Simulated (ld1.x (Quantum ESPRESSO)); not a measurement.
**Zinc: generating and testing an RRKJ potential**

Task: generate the file, and judge it by its errors in other configurations, its logarithmic derivatives, its ghosts and its cutoff.

The numbers are computed with ld1.x (Quantum ESPRESSO) 7.5 (PBE, scalar-relativistic, spin-unpolarised reference atom).

### 1 The design

Typed settings, in words:

```json
{
  "element": "zinc (Zn, Z = 30)",
  "type": "norm-conserving RRKJ (Kleinman–Bylander form)",
  "frozen core": "[Ar]",
  "valence charge": "12",
  "reference configuration": "3d10 4s2 4p0",
  "partial waves": "4s (bound): rc 1.85 bohr; 3d (bound): rc 1.25 bohr; 4p (bound, empty): rc 3.10 bohr",
  "local potential": "the p channel",
  "core correction": "a·sin(br)/r model core inside 0.95 bohr"
}
```

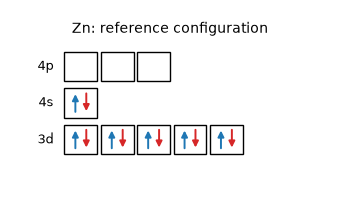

The outer shells as boxes. The arrows follow Hund's rule for the drawing; the calculation itself is spin-unpolarised.

An earlier all-electron run gives the scale for the radii.

All-electron outer shells of the reference configuration (PBE, scalar-relativistic, ld1.x):

```json
{"shell": "3s", "level (eV)": "-129.23", "outermost node (bohr)": "0.28", "outermost maximum (bohr)": "0.59"}
{"shell": "3p", "level (eV)": "-83.40", "outermost node (bohr)": "0.25", "outermost maximum (bohr)": "0.59"}
{"shell": "3d", "level (eV)": "-10.14", "outermost node (bohr)": "–", "outermost maximum (bohr)": "0.57"}
{"shell": "4s", "level (eV)": "-5.98", "outermost node (bohr)": "0.85", "outermost maximum (bohr)": "2.09"}
{"shell": "4p", "level (eV)": "-1.12", "outermost node (bohr)": "0.92", "outermost maximum (bohr)": "3.08"}
```

### 2 Generation

Input file Zn.in:

```
 &input
   title='Zn', zed=30., rel=1, dft='PBE', iswitch=3,
   config='[Ar] 3d10 4s2 4p0',
   nld=3, rlderiv=3.35, eminld=-3.0, emaxld=5.0, deld=0.02
 /
 &inputp
   pseudotype=2, tm=.false., rho0=0.005, lloc=1,
   nlcc=.true., rcore=0.95,
   file_pseudopw='Zn.UPF', file_wfcaegen='ae.wfc', file_wfcncgen='nc.wfc', file_beta='beta', file_chi='chi'
 /
3
4S  1  0   2.00   0.00  1.85  1.85  0.0
3D  3  2  10.00   0.00  1.25  1.25  0.0
4P  2  1   0.00   0.00  3.10  3.10  0.0
 &test
   configts(1)='3d10 4s2 4p0'
 /
```

Run with:

```bash
$ ld1.x < Zn.in > Zn.out
```

The output, Zn.out (without the banner and most projector matrices):

```text
     Program LD1 v.7.5
     --------------------------- All-electron run ----------------------------

     Zn
     scalar relativistic calculation

     atomic number is 30.00
     dft =PBE   lsd =0 sic =0 latt =0  beta=0.20 tr2=1.0E-14
     Exchange-correlation= PBE
                           (   1   4   3   4   0   0   0)
     mesh =1201 r(mesh) =  99.36527 a.u. xmin = -7.00 dx = 0.01250
     1 Ry =  13.60569312 eV, c = 137.03599908

     n l     nl                  e(Ry)          e(Ha)          e(eV)
     1 0     1S 1( 2.00)      -700.1289      -350.0645     -9525.7391
     2 0     2S 1( 2.00)       -85.1358       -42.5679     -1158.3320
     2 1     2P 1( 6.00)       -73.7947       -36.8974     -1004.0284
     3 0     3S 1( 2.00)        -9.4984        -4.7492      -129.2320
     3 1     3P 1( 6.00)        -6.1299        -3.0650       -83.4022
     3 2     3D 1(10.00)        -0.7453        -0.3726       -10.1401
     4 0     4S 1( 2.00)        -0.4394        -0.2197        -5.9784
     4 1     4P 1( 0.00)        -0.0820        -0.0410        -1.1157

     final scf error:  2.0E-15 reached in  27 iterations

     Etot =   -3592.040867 Ry,   -1796.020433 Ha,  -48872.205716 eV

     Ekin =    3649.231452 Ry,    1824.615726 Ha,   49650.323265 eV
     Encl =   -8655.752198 Ry,   -4327.876099 Ha, -117767.508157 eV
     Eh   =    1557.506062 Ry,     778.753031 Ha,   21190.949512 eV
     Exc  =    -143.026182 Ry,     -71.513091 Ha,   -1945.970336 eV

     normalization and overlap integrals

     s(1S/1S) =  1.000000  <r> =   0.0503  <r2> =    0.0034  r(max) =   0.0329
     s(2S/2S) =  1.000000  <r> =   0.2262  <r2> =    0.0604  r(max) =   0.1894
     s(2P/2P) =  1.000000  <r> =   0.1983  <r2> =    0.0482  r(max) =   0.1513
     s(3S/3S) =  1.000000  <r> =   0.6810  <r2> =    0.5360  r(max) =   0.5908
     s(3P/3P) =  1.000000  <r> =   0.7133  <r2> =    0.6015  r(max) =   0.5908
     s(3D/3D) =  1.000000  <r> =   0.9115  <r2> =    1.1324  r(max) =   0.5691
     s(4S/4S) =  1.000000  <r> =   2.6547  <r2> =    8.2934  r(max) =   2.0882
     s(4P/4P) =  1.000000  <r> =   4.3426  <r2> =   23.2889  r(max) =   3.0765

     ------------------------ End of All-electron run ------------------------

     --------------------- Generating NC pseudopotential ---------------------

      Generating local pot.: lloc=1, matching radius rcloc =   3.1000

      Computing core charge for nlcc:

       r > 0.95 : true rho core
       r < 0.95 : rho core = a sin(br)/r    a=  11.91  b=   2.74

      Integrated core pseudo-charge :   5.77

      Wfc   4S  rcut= 1.866  Estimated cut-off energy=       12.34 Ry
      Using 4 Bessel functions for this wfc, rho(0) = 0.005
      This function has    0 nodes for 0 < r <    1.866

      Wfc   3D  rcut= 1.251  Estimated cut-off energy=      149.98 Ry
      This function has    0 nodes for 0 < r <    1.251

     ------------------- End of pseudopotential generation -------------------

     [... the all-electron block is printed once more ...]


     Computing logarithmic derivative in   3.33700
     Computing logarithmic derivative in   3.33700
     Computing the partial wave expansion
     R is outside the sphere for l=    0 j= 0.00
       no projector for channel:   1
     R is outside the sphere for l=    2 j= 0.00

     ---------------------- Testing the pseudopotential ----------------------

     Zn
     scalar relativistic calculation

     atomic number is 30.00   valence charge is 12.00
     dft =PBE   lsd =0 sic =0 latt =0  beta=0.20 tr2=1.0E-14
     mesh =1201 r(mesh) =  99.36527 xmin = -7.00 dx = 0.01250

     n l     nl             e AE (Ry)        e PS (Ry)    De AE-PS (Ry)
     3 2     3D   1(10.00)       -0.74529       -0.74529        0.00000
     1 0     4S   1( 2.00)       -0.43941       -0.43941        0.00000
     2 1     4P   1( 0.00)       -0.08200       -0.08200        0.00000

     eps = 1.5E-15  iter =  4

     Etot =   -3592.040867 Ry,   -1796.020433 Ha,  -48872.205716 eV
     Etotps =  -130.899997 Ry,     -65.449998 Ha,   -1780.985185 eV

     Ekin =     156.949587 Ry,      78.474794 Ha,    2135.407917 eV
     Encl =    -219.216025 Ry,    -109.608012 Ha,   -2982.585962 eV
     Ehrt =     116.324080 Ry,      58.162040 Ha,    1582.669740 eV
     Ecxc =     -32.632544 Ry,     -16.316272 Ha,    -443.988377 eV
     (Ecc =      -9.440224 Ry,      -4.720112 Ha,    -128.440797 eV)
     Epseu=    -152.325095 Ry,     -76.162548 Ha,   -2072.488503 eV

     ---------------------- End of pseudopotential test ----------------------
```

Wall time 1.1 s (1 thread of Neoverse-V2, shared host). This counts the later configuration tests of the new file too.

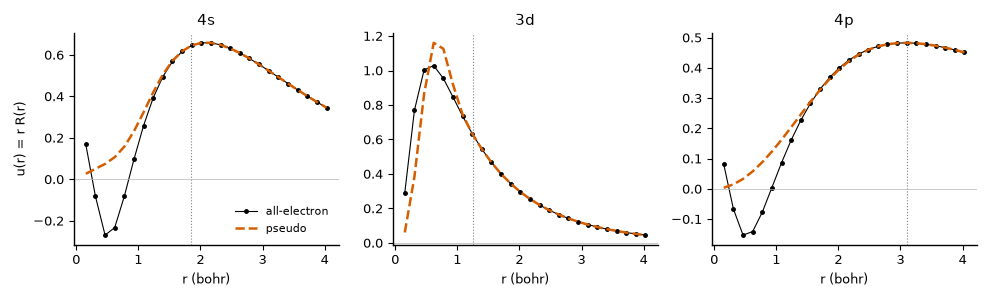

All-electron and pseudo partial waves (4s, 3d, 4p), with the matching radii dotted. The curves join 26 sampled radii, too few to resolve the innermost nodes.

### 3 Configuration tests

Input file Zn.test.in:

```
 &input
   title='Zn', zed=30., rel=1, dft='PBE', iswitch=2,
   config='[Ar] 3d10 4s2 4p0'
 /
 &test
   file_pseudo='Zn.UPF', nconf=8,
   configts(1)='3d10 4s2 4p0',
   configts(2)='3d10 4s1 4p0',
   configts(3)='3d10 4s0 4p0',
   configts(4)='3d9 4s0 4p0',
   configts(5)='3d10 4s1 4p1',
   configts(6)='3d8 4s0 4p0',
   configts(7)='3d9 4s2 4p1',
   configts(8)='3d10 4s0 4p1'
 /
```

Run with:

```bash
$ ld1.x < Zn.test.in > Zn.test.out
```

Zn.test.out, the pseudopotential blocks, each with the warnings that came before it:

```text
     Warning: n=3, l=2 expected 0 nodes, found 1
     ---------------------- Testing the pseudopotential ----------------------

     Zn
     scalar relativistic calculation

     atomic number is 30.00   valence charge is 12.00
     dft =PBE   lsd =0 sic =0 latt =0  beta=0.20 tr2=1.0E-14
     mesh =1201 r(mesh) =  99.36527 xmin = -7.00 dx = 0.01250

     n l     nl             e AE (Ry)        e PS (Ry)    De AE-PS (Ry)
     3 2     3D   1(10.00)       -0.74529       -0.74529        0.00000
     1 0     4S   1( 2.00)       -0.43941       -0.43941        0.00000
     2 1     4P   1( 0.00)       -0.08200       -0.08200        0.00000

     eps = 9.4E-15  iter = 18

     Etot =   -3592.040867 Ry,   -1796.020433 Ha,  -48872.205716 eV
     Etotps =  -130.899996 Ry,     -65.449998 Ha,   -1780.985174 eV

     Ekin =     156.949588 Ry,      78.474794 Ha,    2135.407927 eV
     Encl =    -219.216025 Ry,    -109.608012 Ha,   -2982.585963 eV
     Ehrt =     116.324080 Ry,      58.162040 Ha,    1582.669741 eV
     Ecxc =     -32.632544 Ry,     -16.316272 Ha,    -443.988377 eV
     (Ecc =      -9.440224 Ry,      -4.720112 Ha,    -128.440797 eV)
     Epseu=    -152.325095 Ry,     -76.162548 Ha,   -2072.488503 eV

     ---------------------- End of pseudopotential test ----------------------

     ---------------------- Testing the pseudopotential ----------------------

     Zn
     scalar relativistic calculation

     atomic number is 30.00   valence charge is 12.00
     dft =PBE   lsd =0 sic =0 latt =0  beta=0.20 tr2=1.0E-14
     mesh =1201 r(mesh) =  99.36527 xmin = -7.00 dx = 0.01250

     n l     nl             e AE (Ry)        e PS (Ry)    De AE-PS (Ry)
     3 2     3D   1(10.00)       -1.45234       -1.45054       -0.00179
     1 0     4S   1( 1.00)       -1.02881       -1.03025        0.00145
     2 1     4P   1( 0.00)       -0.57164       -0.57327        0.00163

     eps = 3.7E-15  iter = 17

     Etot =   -3591.314101 Ry,   -1795.657050 Ha,  -48862.317563 eV
     Etotps =  -130.172528 Ry,     -65.086264 Ha,   -1771.087473 eV
     dEtot_ae =       0.726766 Ry
     dEtot_ps =       0.727468 Ry,   Delta E=      -0.000702 Ry

     Ekin =     157.850096 Ry,      78.925048 Ha,    2147.659967 eV
     Encl =    -210.597136 Ry,    -105.298568 Ha,   -2865.320009 eV
     Ehrt =     108.260321 Ry,      54.130160 Ha,    1472.956701 eV
     Ecxc =     -32.239936 Ry,     -16.119968 Ha,    -438.646676 eV
     (Ecc =      -9.440224 Ry,      -4.720112 Ha,    -128.440797 eV)
     Epseu=    -153.445873 Ry,     -76.722936 Ha,   -2087.737456 eV

     ---------------------- End of pseudopotential test ----------------------

     ---------------------- Testing the pseudopotential ----------------------

     Zn
     scalar relativistic calculation

     atomic number is 30.00   valence charge is 12.00
     dft =PBE   lsd =0 sic =0 latt =0  beta=0.20 tr2=1.0E-14
     mesh =1201 r(mesh) =  99.36527 xmin = -7.00 dx = 0.01250

     n l     nl             e AE (Ry)        e PS (Ry)    De AE-PS (Ry)
     3 2     3D   1(10.00)       -2.26787       -2.26325       -0.00463
     1 0     4S   1( 0.00)       -1.69262       -1.69570        0.00308
     2 1     4P   1( 0.00)       -1.15083       -1.15753        0.00670  !

     eps = 1.1E-15  iter = 17

     Etot =   -3589.958585 Ry,   -1794.979293 Ha,  -48843.874834 eV
     Etotps =  -128.814535 Ry,     -64.407268 Ha,   -1752.611034 eV
     dEtot_ae =       2.082281 Ry
     dEtot_ps =       2.085461 Ry,   Delta E=      -0.003179 Ry

     Ekin =     158.939613 Ry,      79.469806 Ha,    2162.483593 eV
     Encl =    -200.679788 Ry,    -100.339894 Ha,   -2730.387614 eV
     Ehrt =      99.680338 Ry,      49.840169 Ha,    1356.220084 eV
     Ecxc =     -31.826205 Ry,     -15.913103 Ha,    -433.017585 eV
     (Ecc =      -9.440224 Ry,      -4.720112 Ha,    -128.440797 eV)
     Epseu=    -154.928492 Ry,     -77.464246 Ha,   -2107.909512 eV

     ---------------------- End of pseudopotential test ----------------------

     ---------------------- Testing the pseudopotential ----------------------

     Zn
     scalar relativistic calculation

     atomic number is 30.00   valence charge is 12.00
     dft =PBE   lsd =0 sic =0 latt =0  beta=0.20 tr2=1.0E-14
     mesh =1201 r(mesh) =  99.36527 xmin = -7.00 dx = 0.01250

     n l     nl             e AE (Ry)        e PS (Ry)    De AE-PS (Ry)
     3 2     3D   1( 9.00)       -3.72772       -3.80202        0.07430  !
     1 0     4S   1( 0.00)       -2.61361       -2.60908       -0.00453
     2 1     4P   1( 0.00)       -1.95828       -1.98113        0.02286  !

     eps = 1.3E-15  iter = 19

     Etot =   -3586.979404 Ry,   -1793.489702 Ha,  -48803.341013 eV
     Etotps =  -125.802370 Ry,     -62.901185 Ha,   -1711.628437 eV
     dEtot_ae =       5.061462 Ry
     dEtot_ps =       5.097626 Ry,   Delta E=      -0.036164 Ry

     Ekin =     151.496616 Ry,      75.748308 Ha,    2061.216463 eV
     Encl =    -184.167611 Ry,     -92.083806 Ha,   -2505.728003 eV
     Ehrt =      84.753950 Ry,      42.376975 Ha,    1153.136235 eV
     Ecxc =     -30.198753 Ry,     -15.099376 Ha,    -410.874966 eV
     (Ecc =      -9.440224 Ry,      -4.720112 Ha,    -128.440797 eV)
     Epseu=    -147.686571 Ry,     -73.843286 Ha,   -2009.378166 eV

     ---------------------- End of pseudopotential test ----------------------

     ---------------------- Testing the pseudopotential ----------------------

     Zn
     scalar relativistic calculation

     atomic number is 30.00   valence charge is 12.00
     dft =PBE   lsd =0 sic =0 latt =0  beta=0.20 tr2=1.0E-14
     mesh =1201 r(mesh) =  99.36527 xmin = -7.00 dx = 0.01250

     n l     nl             e AE (Ry)        e PS (Ry)    De AE-PS (Ry)
     3 2     3D   1(10.00)       -0.90727       -0.90556       -0.00171
     1 0     4S   1( 1.00)       -0.54398       -0.54400        0.00002
     2 1     4P   1( 1.00)       -0.15440       -0.15451        0.00011

     eps = 1.5E-15  iter = 20

     Etot =   -3591.667036 Ry,   -1795.833518 Ha,  -48867.119490 eV
     Etotps =  -130.526121 Ry,     -65.263061 Ha,   -1775.898354 eV
     dEtot_ae =       0.373831 Ry
     dEtot_ps =       0.373874 Ry,   Delta E=      -0.000044 Ry

     Ekin =     157.739977 Ry,      78.869988 Ha,    2146.161714 eV
     Encl =    -217.228318 Ry,    -108.614159 Ha,   -2955.541837 eV
     Ehrt =     114.483055 Ry,      57.241528 Ha,    1557.621319 eV
     Ecxc =     -32.513063 Ry,     -16.256531 Ha,    -442.362754 eV
     (Ecc =      -9.440224 Ry,      -4.720112 Ha,    -128.440797 eV)
     Epseu=    -153.007772 Ry,     -76.503886 Ha,   -2081.776795 eV

     ---------------------- End of pseudopotential test ----------------------

     ---------------------- Testing the pseudopotential ----------------------

     Zn
     scalar relativistic calculation

     atomic number is 30.00   valence charge is 12.00
     dft =PBE   lsd =0 sic =0 latt =0  beta=0.20 tr2=1.0E-14
     mesh =1201 r(mesh) =  99.36527 xmin = -7.00 dx = 0.01250

     n l     nl             e AE (Ry)        e PS (Ry)    De AE-PS (Ry)
     3 2     3D   1( 8.00)       -5.39104       -5.55222        0.16118  !
     1 0     4S   1( 0.00)       -3.64200       -3.61432       -0.02768  !
     2 1     4P   1( 0.00)       -2.88474       -2.94984        0.06511  !

     eps = 2.8E-15  iter = 12

     Etot =   -3582.436132 Ry,   -1791.218066 Ha,  -48741.526649 eV
     Etotps =  -121.140251 Ry,     -60.570125 Ha,   -1648.197079 eV
     dEtot_ae =       9.604734 Ry
     dEtot_ps =       9.759745 Ry,   Delta E=      -0.155011 Ry

     Ekin =     141.363579 Ry,      70.681790 Ha,    1923.349481 eV
     Encl =    -166.089691 Ry,     -83.044845 Ha,   -2259.765366 eV
     Ehrt =      69.526658 Ry,      34.763329 Ha,     945.958368 eV
     Ecxc =     -28.259390 Ry,     -14.129695 Ha,    -384.488583 eV
     (Ecc =      -9.440224 Ry,      -4.720112 Ha,    -128.440797 eV)
     Epseu=    -137.681408 Ry,     -68.840704 Ha,   -1873.250979 eV

     ---------------------- End of pseudopotential test ----------------------

     ---------------------- Testing the pseudopotential ----------------------

     Zn
     scalar relativistic calculation

     atomic number is 30.00   valence charge is 12.00
     dft =PBE   lsd =0 sic =0 latt =0  beta=0.20 tr2=1.0E-14
     mesh =1201 r(mesh) =  99.36527 xmin = -7.00 dx = 0.01250

     n l     nl             e AE (Ry)        e PS (Ry)    De AE-PS (Ry)
     3 2     3D   1( 9.00)       -1.33743       -1.41308        0.07565  !
     1 0     4S   1( 2.00)       -0.63629       -0.63411       -0.00218
     2 1     4P   1( 1.00)       -0.19071       -0.19091        0.00021

     eps = 4.3E-15  iter = 21

     Etot =   -3591.140966 Ry,   -1795.570483 Ha,  -48859.961944 eV
     Etotps =  -129.964746 Ry,     -64.982373 Ha,   -1768.260449 eV
     dEtot_ae =       0.899901 Ry
     dEtot_ps =       0.935250 Ry,   Delta E=      -0.035349 Ry

     Ekin =     150.389606 Ry,      75.194803 Ha,    2046.154835 eV
     Encl =    -212.801490 Ry,    -106.400745 Ha,   -2895.311774 eV
     Ehrt =     109.364726 Ry,      54.682363 Ha,    1487.982903 eV
     Ecxc =     -31.598450 Ry,     -15.799225 Ha,    -429.918811 eV
     (Ecc =      -9.440224 Ry,      -4.720112 Ha,    -128.440797 eV)
     Epseu=    -145.319138 Ry,     -72.659569 Ha,   -1977.167601 eV

     ---------------------- End of pseudopotential test ----------------------

     ---------------------- Testing the pseudopotential ----------------------

     Zn
     scalar relativistic calculation

     atomic number is 30.00   valence charge is 12.00
     dft =PBE   lsd =0 sic =0 latt =0  beta=0.20 tr2=1.0E-14
     mesh =1201 r(mesh) =  99.36527 xmin = -7.00 dx = 0.01250

     n l     nl             e AE (Ry)        e PS (Ry)    De AE-PS (Ry)
     3 2     3D   1(10.00)       -1.58374       -1.57700       -0.00674  !
     1 0     4S   1( 0.00)       -1.11084       -1.11040       -0.00044
     2 1     4P   1( 1.00)       -0.63824       -0.63920        0.00096

     eps = 9.7E-15  iter = 17

     Etot =   -3590.849298 Ry,   -1795.424649 Ha,  -48855.993599 eV
     Etotps =  -129.708437 Ry,     -64.854219 Ha,   -1764.773189 eV
     dEtot_ae =       1.191569 Ry
     dEtot_ps =       1.191559 Ry,   Delta E=       0.000010 Ry

     Ekin =     158.624185 Ry,      79.312092 Ha,    2158.191981 eV
     Encl =    -209.050006 Ry,    -104.525003 Ha,   -2844.270230 eV
     Ehrt =     106.888976 Ry,      53.444488 Ha,    1454.298607 eV
     Ecxc =     -32.143101 Ry,     -16.071551 Ha,    -437.329168 eV
     (Ecc =      -9.440224 Ry,      -4.720112 Ha,    -128.440797 eV)
     Epseu=    -154.028491 Ry,     -77.014245 Ha,   -2095.664379 eV

     ---------------------- End of pseudopotential test ----------------------
```

Excitation and ionisation energies from 3d10 4s2 4p0, with the error of the potential.

| valence configuration | charge | ΔE all-electron (eV) | error AE − PS (meV) |
| --- | --- | --- | --- |
| 3d10 4s1 4p0 | +1 | 9.888 | -9.6 |
| 3d10 4s0 4p0 | +2 | 28.331 | -43 |
| 3d9 4s0 4p0 | +3 | 68.865 | -492 |
| 3d10 4s1 4p1 | 0 | 5.086 | -0.6 |
| 3d8 4s0 4p0 | +4 | 130.679 | -2109 |
| 3d9 4s2 4p1 | 0 | 12.244 | -481 |
| 3d10 4s0 4p1 | +1 | 16.212 | +0.1 |

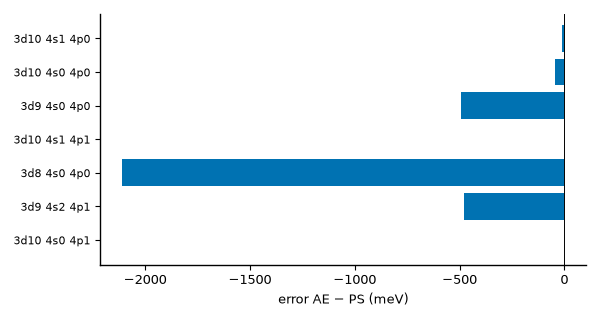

Error of the potential in each test configuration.

### 4 Logarithmic derivatives

Taken from the files of the generation run. The phase is arctan(r·u′/u) with u = r·R, unwrapped, with energies in Ry. A pole is an energy at which the radial function vanishes at the test radius. The pseudo phase is shifted by a multiple of π to meet the all-electron one at the reference energy. Levels narrower than the energy grid can be missing from the poles. The last column is the largest difference on the grid between −1 and +1 Ry.

| channel | radius (bohr) | reference (Ry) | poles AE | poles PS | window around the reference with phases within 0.05 rad (Ry) | largest difference near zero (rad) |
| --- | --- | --- | --- | --- | --- | --- |
| s | 3.34 | -0.44 | 0.03, 4.19 | 0.03, 4.71 | below 1.4 | 0.008 |
| p | 3.34 | -0.08 | 0.80 | 0.79, 4.44 | below 1.8 | 0.006 |
| d | 3.34 | -0.75 | -0.73, 2.20 | -0.73, 2.58 | below 0.4 | 0.285 |

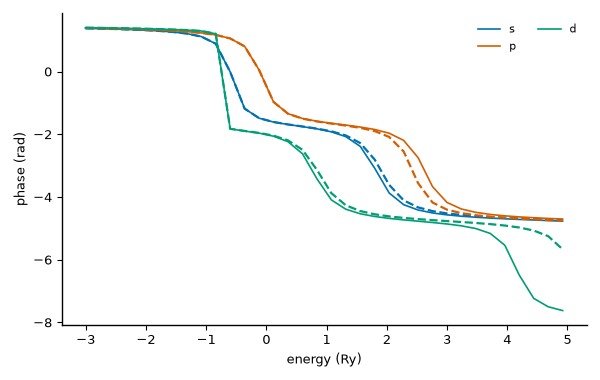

Phases by channel: all-electron solid, pseudo dashed.

### 5 Cutoff and ghost test in a Bessel basis

This step uses the generator's waves and projectors in a separate script. Basis: spherical Bessel functions vanishing at 20 bohr, q² up to the cutoff; potential fixed at the reference.

All-electron valence levels (Ry): 4s -0.4394, 3d -0.7453, 4p -0.0820. The lowest levels of each channel (Ry) by cutoff; the last column sums, over occupied levels, occupation times the distance from the level at 400 Ry. A positive value at high cutoff is not a bound level.

```csv
cutoff (Ry),s #1,s #2,d #1,p #1,f #1,Σ f·Δε (mRy)
8,-8.1745,-0.4166,0.0659,-0.0819,0.1145,8157.6
15,-11.0723,-0.4320,0.0659,-0.0820,0.1145,8126.6
30,-12.9398,-0.4366,0.0658,-0.0820,0.1145,8116.9
45,-14.4088,-0.4393,0.0655,-0.0820,0.1145,8108.8
70,-14.5013,-0.4394,-0.4230,-0.0820,0.1145,3223.0
100,-14.5056,-0.4394,-0.7349,-0.0820,0.1145,103.9
120,-14.5065,-0.4394,-0.7443,-0.0820,0.1145,9.8
160,-14.5068,-0.4394,-0.7451,-0.0820,0.1145,2.2
180,-14.5068,-0.4394,-0.7452,-0.0820,0.1145,0.9
230,-14.5069,-0.4394,-0.7453,-0.0820,0.1145,0.3
400,-14.5070,-0.4394,-0.7453,-0.0820,0.1145,0.0
```

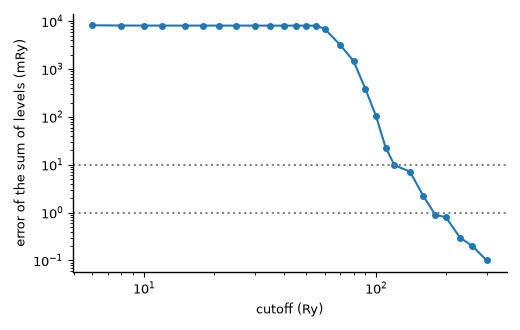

Occupation-weighted error of the valence levels against the cutoff; the dotted lines mark 10 and 1 mRy.

The sum stays within 10 mRy from 120 Ry and within 1 mRy from 180 Ry. The sum leaves out empty levels, which can need more. Ghost test: ghost state, bound below the all-electron valence or empty levels of the same l: s at -197.4 eV.

### 6 Summary of results

```
                                                quantity                       value
               cutoffs for 10 and 1 mRy, occupied levels           120 Ry and 180 Ry
                                            bound ghosts             s at -197.38 eV
                            largest test error (AE − PS)  -2109 meV, for 3d8 4s0 4p0
largest phase difference near zero energy, channels read                   0.285 rad
```

A bound ghost (s) makes it unfit for use: electrons can fall into a state that the atom doesn't have. The worst unpolarised test, 3d8 4s0 4p0, is off by 2109 meV on 130.7 eV; by total energies transferability rates as poor. That test lies far up in energy; among those under 40 eV, nearer to bonding, the largest error is 481 meV. It counts as hard, with 120 Ry needed at the looser tolerance. The slowest occupied level is 3d: taken alone it needs 120 Ry to come within 1 mRy, against 40 Ry for 4s. Of the channels read, d scatters worst near zero energy, by up to 0.28 rad. These are tests on the free atom; a crystal test is still owed.
